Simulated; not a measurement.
## Electronic structure of C2H7GaO3 (SMILES C[O][Ga]([OH])[O]C) in real space

```xyz
13

C     0.3662   -1.3561    1.3252
C    -1.7815    0.8004   -0.6279
Ga    1.0426    0.5701   -0.6647
O     1.3193   -0.7249    0.5225
O     2.4629    1.2392   -1.4756
O    -0.5394    1.2377   -1.0944
H     0.8416   -2.2074    1.8417
H    -0.4900   -1.7598    0.7523
H    -0.0426   -0.6878    2.1069
H     3.2783    0.8242   -1.1747
H    -2.5565    1.5068   -0.9700
H    -2.0561   -0.1985   -1.0171
H    -1.8448    0.7562    0.4758
```

Geometry: PBE0-D4/def2-SVP.

All numbers below come from isolated molecule in a Gaussian basis; Kohn-Sham density functional theory, functional PBE0.

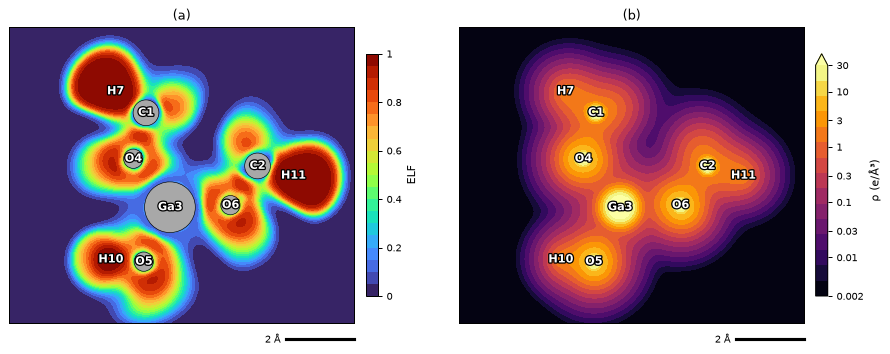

Figure 1. (a) electron localisation function; (b) electron density on the plane of atoms Ga3, O5 and H10. Grey discs cover the atomic cores in the ELF map.

Question: What does the map show?

Answer:
- Atoms in the plane: C, Ga, O and H.
- C–O (1.40 Å): ρ at the midpoint is about 2.1 e/Å³, with its minimum of 1.7 e/Å³ about 0.5 Å from C; the ELF peaks at about 0.90 between the atoms: a polar covalent bond.
- Ga–O (1.77 Å): ρ is about 0.92 e/Å³ halfway; the ELF peaks at about 0.85 in the valence shell of O, 0.6 Å from its nucleus, and is about 0.25 at the midpoint.
- O–H (0.96 Å): ρ is about 3.7 e/Å³ halfway; the ELF climbs to about 1 towards the hydrogen, as it does in any bond to H; a covalent bond by its length.
- C–H (1.10 Å): the density is about 2 e/Å³ at the midpoint; the ELF climbs to about 1 towards the hydrogen: a covalent bond by its length.
- The ELF also peaks beside O5, O6 and O4, away from the bonds: lone-pair regions.

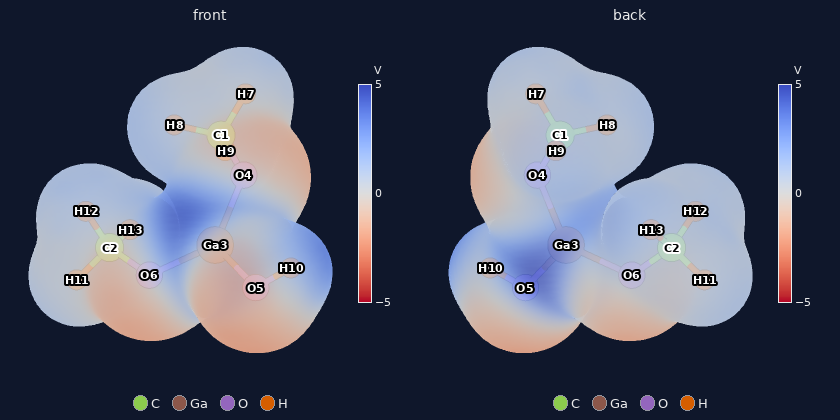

Figure 2. The molecular electrostatic potential painted on the density surface at 0.004 e/bohr³, seen from the front and from behind; red is negative and blue positive.

Question: Where is the surface potential most negative and most positive?

Answer: The most negative region (about −1.8 V, or −42 kcal/mol for a unit charge) lies over O5, the most positive (about +4.1 V, or +95 kcal/mol for a unit charge) over Ga3. O5 is a likely acceptor of a hydrogen bond.

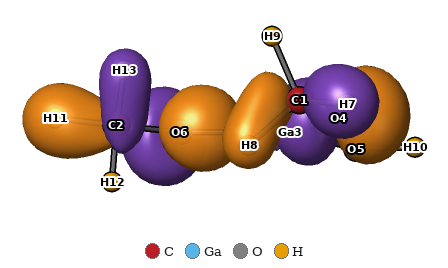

Figure 3. The HOMO−1 at ±0.15 Å⁻³ᐟ² (orange and purple are the two phases), seen from one side.

Question: Describe this orbital and give its energy.

Answer: Its weight (Hirshfeld) is mainly on O6 (about 30 %), O4 (about 30 %), C2 (about 10 %), C1 (about 10 %) and Ga3 (about 5 %). Its energy is −8.13 eV.

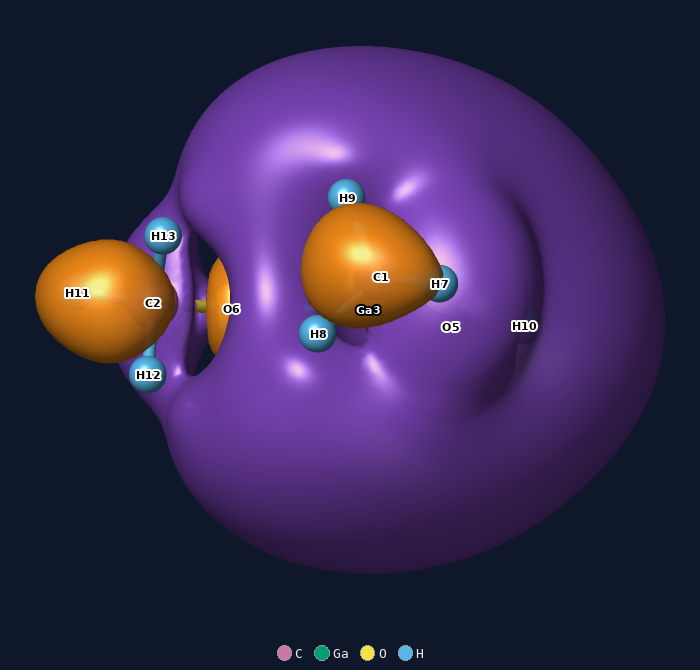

Figure 4. The LUMO at ±0.04 Å⁻³ᐟ² (orange and purple are the two phases), seen from one side.

Question: What is the character of this orbital?

Answer: It lies mainly on Ga3 (about 55 %), O5 (about 10 %), O4 (about 10 %), O6 (about 10 %) and H10 (about 5 %). Its energy is −1.06 eV.

Time and hardware: the run behind this (13 atoms in its input) took 11 s of wall time on 2 threads of Arm Neoverse V2. The command was `dft run input.yaml --threads 2 --pin off --max-ram 6090MiB --events-out events.jsonl --progress --plain --runs-dir runs`. The host was shared, and the program was a development build.
